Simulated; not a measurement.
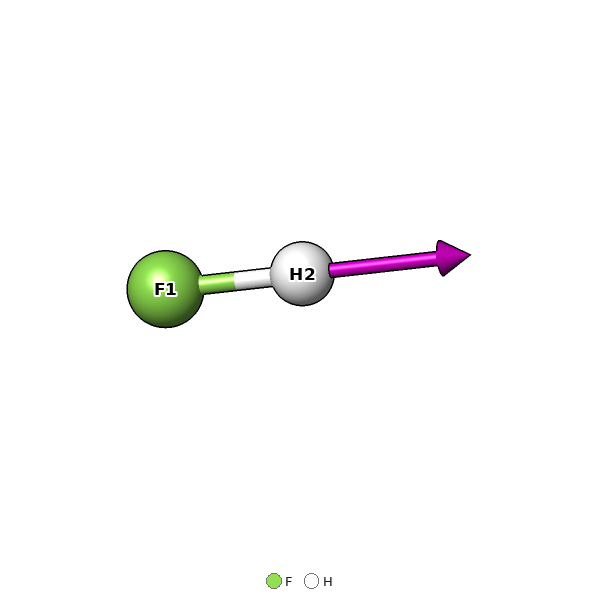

The arrows show one normal mode. Harmonic vibrations computed with RKS PBE0-D4/def2-TZVP at a stationary point of the same level.

> Describe the motion.

Mostly F–H stretching.

> Estimate its harmonic wavenumber.

4154 cm⁻¹; it is mode 1 of 1 counted from the lowest.

Timing: the PBE0-D4/def2-TZVP vibrational analysis behind this (2 atoms in its input) took 2 s on 4 threads of Intel Xeon at 2.5 GHz. The host was shared, and the program was a development build.
